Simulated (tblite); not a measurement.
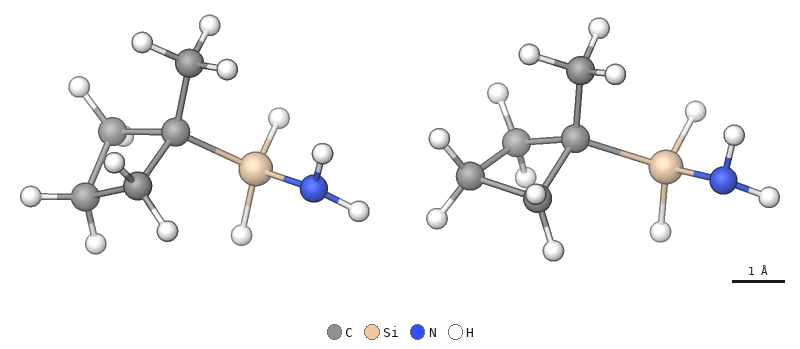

Two geometries of C₅H₁₃NSi, drawn at one scale. One is the start of a relaxation, the other its converged end. A ball-and-stick model, seen at a tilt.

Method: GFN2-xTB geometry optimisation, gas phase in tblite 0.8.0. 

**Which one is relaxed?**

The left one is the relaxed one. The atom that moves furthest after the best rigid fit is an H atom (1.32 Å). By element the largest moves are H 1.32 Å, C 0.55 Å, N 0.26 Å, Si 0.22 Å. Some distances before and after: C–Si 1.965 → 1.902 Å, N–Si 1.682 → 1.723 Å, C–C 1.569 → 1.544 Å, C–H 1.110 → 1.091 Å. Among the angles between lasting bonds that change: N–Si–H 106.0° → 116.4°, Si–N–H 109.3° → 118.2°, Si–N–H 110.6° → 119.1°. Among other motions, torsion angles change about C–C by about 40°, C–C by about 40°, C–C by about 40°. The energy falls by 0.401 eV in 120 geometry steps.

The GFN2-xTB geometry optimisation behind this (20 atoms in its input) took 0.91 s of wall time on one thread of Arm Neoverse V1, with a peak memory of 0.18 GiB. The host was shared with other jobs, which can slow a run.
